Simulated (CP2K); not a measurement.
**BLYP-D3(BJ)/DZVP-MOLOPT-SR-GTH (core potential) run of C3H6O3 (1,3,5-trioxane)**

Aim: the vertical ionisation energy of C3H6O3 (1,3,5-trioxane) at BLYP-D3(BJ)/DZVP-MOLOPT-SR-GTH (core potential), from 2 runs. 

The calculation is run with CP2K 2026.2.

### 1 The structure to begin with

C3H6O3 has 12 atoms, charge 0, and is taken as a singlet. SMILES: `C1OCOCO1`. The coordinates come from a PBE0-D4/def2-TZVP relaxation. The six-membered ring is boat-like, not the chair, which as a rule lies lower.

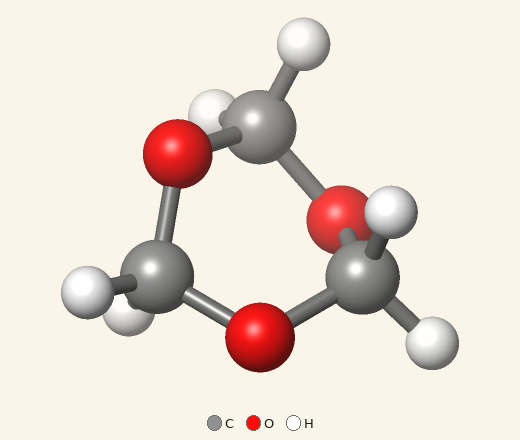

Viewed from a chosen angle; carbon grey, oxygen red, hydrogen white.

### 2 The energy at BLYP-D3(BJ)/DZVP-MOLOPT-SR-GTH (core potential)

Contents of job.inp:

```
&GLOBAL
 PROJECT_NAME job
 RUN_TYPE ENERGY
 PRINT_LEVEL MEDIUM
&END GLOBAL

&FORCE_EVAL
 METHOD QUICKSTEP
 &DFT
  BASIS_SET_FILE_NAME BASIS_MOLOPT
  POTENTIAL_FILE_NAME GTH_POTENTIALS
  CHARGE 0
  MULTIPLICITY 1
  &QS
   METHOD GPW
   EPS_DEFAULT 1.0E-10
  &END QS
  &MGRID
   CUTOFF 400
   REL_CUTOFF 50
   NGRIDS 4
  &END MGRID
  &POISSON
   PERIODIC NONE
   POISSON_SOLVER MULTIPOLE
  &END POISSON
  &SCF
   SCF_GUESS ATOMIC
   EPS_SCF 1.0E-06
   MAX_SCF 80
   ADDED_MOS 3
   &DIAGONALIZATION
    ALGORITHM STANDARD
   &END DIAGONALIZATION
   &MIXING
    METHOD BROYDEN_MIXING
    ALPHA 0.2
    NBUFFER 4
   &END MIXING
  &END SCF
  &XC
   &XC_FUNCTIONAL BLYP
   &END XC_FUNCTIONAL
   &VDW_POTENTIAL
    POTENTIAL_TYPE PAIR_POTENTIAL
    &PAIR_POTENTIAL
     TYPE DFTD3(BJ)
     PARAMETER_FILE_NAME dftd3.dat
     REFERENCE_FUNCTIONAL BLYP
     R_CUTOFF 15
    &END PAIR_POTENTIAL
   &END VDW_POTENTIAL
  &END XC
  &PRINT
   &MOMENTS
    PERIODIC F
    REFERENCE COM
    MAX_MOMENT 1
   &END MOMENTS
   &MO ON
    ENERGIES T
    OCCUPATION_NUMBERS T
    NDIGITS 6
    &EACH
     QS_SCF 0
    &END EACH
    ADD_LAST NUMERIC
   &END MO
   &HIRSHFELD OFF
   &END HIRSHFELD
  &END PRINT
 &END DFT
 &SUBSYS
  &CELL
   ABC [angstrom] 10.9 10.1 10.5
   PERIODIC NONE
  &END CELL
  &COORD
   SCALED T
   C    0.39516514   0.44845545   0.59749524
   O    0.50445872   0.48317822   0.66036190
   C    0.58626606   0.54451485   0.57522857
   O    0.57172477   0.49359406   0.45231429
   C    0.45669725   0.52939604   0.40285714
   O    0.36892661   0.53884158   0.50036190
   H    0.40300917   0.34781188   0.55829524
   H    0.32065138   0.45305941   0.66653333
   H    0.67934862   0.52200990   0.60627619
   H    0.57109174   0.65218812   0.57520000
   H    0.43251376   0.45253465   0.33346667
   H    0.45949541   0.62694059   0.35701905
  &END COORD
  &KIND C
   BASIS_SET DZVP-MOLOPT-SR-GTH-q4
   POTENTIAL GTH-BLYP-q4
  &END KIND
  &KIND O
   BASIS_SET DZVP-MOLOPT-SR-GTH-q6
   POTENTIAL GTH-BLYP-q6
  &END KIND
  &KIND H
   BASIS_SET DZVP-MOLOPT-SR-GTH-q1
   POTENTIAL GTH-BLYP-q1
  &END KIND
 &END SUBSYS
&END FORCE_EVAL
```

Launch:

```
$ OMP_NUM_THREADS=1 cp2k.psmp -i job.inp > job.out 2>&1
```

Output:

```text
CP2K| version string:                                       CP2K version 2026.2
[...]
 GLOBAL| Method name                                                        CP2K
[...]
 GLOBAL| Run type                                                         ENERGY
[...]
 DFT| Spin restricted Kohn-Sham (RKS) calculation                            RKS
 DFT| Multiplicity                                                             1
[...]
 DFT| Charge                                                                   0
[...]
 FUNCTIONAL| BECKE88:
 FUNCTIONAL| LYP:
[...]
 QS| Method:                                                                 GPW
[...]
 QS| Density cutoff [a.u.]:                                                200.0
[...]
 QS| Relative density cutoff [a.u.]:                                        25.0
[...]
                             - Atoms:                                         12
[...]
                             - Spherical basis functions:                    108
[...]
 Number of electrons:                                                         36
[...]
     1 NoMix/Diag. 0.20E+00    1.0     0.93109028       -67.9232061613 -6.79E+01
[...]
    35 Broy./Diag. 0.20E+00    1.3     0.00000095       -68.5588810714  1.39E-06
  *** SCF run converged in    35 steps ***
[...]
  Overlap energy of the core charge distribution:               0.00000159944571
  Self energy of the core charge distribution:               -173.67481581607416
  Core Hamiltonian energy:                                     51.82494075628732
  Hartree energy:                                              71.21487801347411
  Exchange-correlation energy:                                -17.90642511800480
  Dispersion energy:                                           -0.01746050657243
  Total energy:                                               -68.55888107144426
[...]
                     Mulliken Population Analysis
 #  Atom  Element  Kind  Atomic population                           Net charge
       1     C        1          3.971473                              0.028527
       2     O        2          6.185945                             -0.185945
       3     C        1          3.971330                              0.028670
       4     O        2          6.184334                             -0.184334
       5     C        1          3.968294                              0.031706
       6     O        2          6.184226                             -0.184226
       7     H        3          0.924562                              0.075438
       8     H        3          0.920137                              0.079863
       9     H        3          0.920052                              0.079948
      10     H        3          0.924481                              0.075519
      11     H        3          0.922602                              0.077398
      12     H        3          0.922563                              0.077437
[...]
 ENERGY| Total FORCE_EVAL ( QS ) energy [hartree]            -68.558881071444262
[...]
```

Run time: 46 s. Hardware: 1 thread of Arm Neoverse V2, shared host; peak memory 1.3 GiB.

### 3 The doublet cation

Contents of gas.inp:

```
&FORCE_EVAL
    METHOD QS
    &DFT
        BASIS_SET_FILE_NAME BASIS_MOLOPT
        POTENTIAL_FILE_NAME GTH_POTENTIALS
        CHARGE 1
        MULTIPLICITY 2
        LSD T
        &QS
            METHOD GPW
            EPS_DEFAULT 1.0E-10
        &END QS
        &MGRID
            CUTOFF 400
            REL_CUTOFF 50
            NGRIDS 4
        &END MGRID
        &POISSON
            PERIODIC NONE
            POISSON_SOLVER MULTIPOLE
        &END POISSON
        &SCF
            SCF_GUESS ATOMIC
            EPS_SCF 1.0E-06
            MAX_SCF 30
            &OT ON
                MINIMIZER CG
                PRECONDITIONER FULL_SINGLE_INVERSE
            &END OT
            &OUTER_SCF
                EPS_SCF 1.0E-06
                MAX_SCF 8
            &END OUTER_SCF
        &END SCF
        &XC
            &XC_FUNCTIONAL BLYP
            &END XC_FUNCTIONAL
            &VDW_POTENTIAL
                POTENTIAL_TYPE PAIR_POTENTIAL
                &PAIR_POTENTIAL
                    TYPE DFTD3(BJ)
                    PARAMETER_FILE_NAME dftd3.dat
                    REFERENCE_FUNCTIONAL BLYP
                    R_CUTOFF 15
                &END PAIR_POTENTIAL
            &END VDW_POTENTIAL
        &END XC
        &PRINT
            &MOMENTS
                PERIODIC F
                REFERENCE COM
                MAX_MOMENT 1
            &END MOMENTS
            &MO_CUBES
                NLUMO 1
                NHOMO -1
                WRITE_CUBE F
            &END MO_CUBES
            &HIRSHFELD OFF
            &END HIRSHFELD
        &END PRINT
    &END DFT
    &SUBSYS
        &CELL
            ABC [angstrom] 10.9 10.1 10.5
            PERIODIC NONE
        &END CELL
        &COORD
            C     -0.908600    -0.603100     0.776800
            O      0.282700    -0.252400     1.436900
            C      1.174400     0.367100     0.543000
            O      1.015900    -0.147200    -0.747600
            C     -0.237900     0.214400    -1.266900
            O     -1.194600     0.309800    -0.243100
            H     -0.823100    -1.619600     0.365200
            H     -1.720800    -0.556600     1.501700
            H      2.189000     0.139800     0.869000
            H      1.009000     1.454600     0.542700
            H     -0.501500    -0.561900    -1.995500
            H     -0.207400     1.199600    -1.748200
        &END COORD
        &TOPOLOGY
            &CENTER_COORDINATES
            &END CENTER_COORDINATES
        &END TOPOLOGY
        &KIND C
            BASIS_SET DZVP-MOLOPT-SR-GTH-q4
            POTENTIAL GTH-BLYP-q4
        &END KIND
        &KIND O
            BASIS_SET DZVP-MOLOPT-SR-GTH-q6
            POTENTIAL GTH-BLYP-q6
        &END KIND
        &KIND H
            BASIS_SET DZVP-MOLOPT-SR-GTH-q1
            POTENTIAL GTH-BLYP-q1
        &END KIND
    &END SUBSYS
&END FORCE_EVAL

&GLOBAL
    PROJECT_NAME gas
    RUN_TYPE ENERGY
    PRINT_LEVEL MEDIUM
&END GLOBAL
```

Launch:

```
$ OMP_NUM_THREADS=1 cp2k.psmp gas.inp > gas.out
```

Output, shortened:

```text
CP2K| version string:                                       CP2K version 2026.2
[...]
 GLOBAL| Method name                                                        CP2K
[...]
 GLOBAL| Run type                                                         ENERGY
[...]
 DFT| Spin unrestricted (spin-polarized) Kohn-Sham calculation               UKS
 DFT| Multiplicity                                                             2
[...]
 DFT| Charge                                                                   1
[...]
 FUNCTIONAL| BECKE88:
 FUNCTIONAL| LYP:
[...]
 QS| Method:                                                                 GPW
[...]
 QS| Density cutoff [a.u.]:                                                200.0
[...]
 QS| Relative density cutoff [a.u.]:                                        25.0
[...]
                             - Atoms:                                         12
[...]
                             - Spherical basis functions:                    108
[...]
 Number of electrons:                                                         18
[...]
     1 OT CG       0.80E-01    1.9     0.06875436       -65.0889457282 -6.51E+01
[...]
     3 OT CG       0.15E+00    2.3     0.00000098       -68.2217500987 -5.22E-10
  *** SCF run converged in     3 steps ***
[...]
  Overlap energy of the core charge distribution:               0.00000159944462
  Self energy of the core charge distribution:               -173.67481581607416
  Core Hamiltonian energy:                                     51.32190184110785
  Hartree energy:                                              71.65548670171910
  Exchange-correlation energy:                                -17.50686391850657
  Dispersion energy:                                           -0.01746050643763
  Total energy:                                               -68.22175009874678
[...]
                     Mulliken Population Analysis
 #  Atom  Element  Kind  Atomic population (alpha,beta) Net charge  Spin moment
       1     C        1         1.945818     1.931331     0.122851     0.014486
       2     O        2         3.146243     2.845857     0.007901     0.300386
       3     C        1         1.945802     1.931245     0.122953     0.014556
[...]
 HOMO - LUMO gap [eV] :    0.400369
 ENERGY| Total FORCE_EVAL ( QS ) energy [hartree]            -68.221750098746782
[...]
```

It took 3.5 min on 1 thread of Arm Neoverse V2, shared host; peak memory 1.1 GiB.

### 4 Results

Level: BLYP-D3(BJ)/DZVP-MOLOPT-SR-GTH (core potential).

| quantity | value |
| --- | --- |
| singlet C3H6O3: total energy | -68.55888 Eh |
| singlet C3H6O3: dipole moment | 0.71 D |
| singlet C3H6O3: HOMO energy | -5.89 eV |
| singlet C3H6O3: LUMO energy | 2.00 eV |
| singlet C3H6O3: HOMO–LUMO gap | 7.90 eV |
| singlet C3H6O3: dispersion energy | -45.84 kJ/mol |
| doublet cation: total energy | -68.22175 Eh |
| doublet cation: HOMO energy (highest over α and β) | -12.82 eV |
| doublet cation: LUMO energy (lowest over α and β) | -12.42 eV |
| doublet cation: dispersion energy | -45.84 kJ/mol |
| doublet cation: ⟨S²⟩ | 0.752 |
| vertical ionisation energy (to the doublet cation) | 9.174 eV |

**Reading.** The vertical ionisation energy comes to 9.17 eV (212 kcal/mol). −ε(HOMO) before ionisation, 5.89 eV, is 3.28 eV below this ionisation energy.
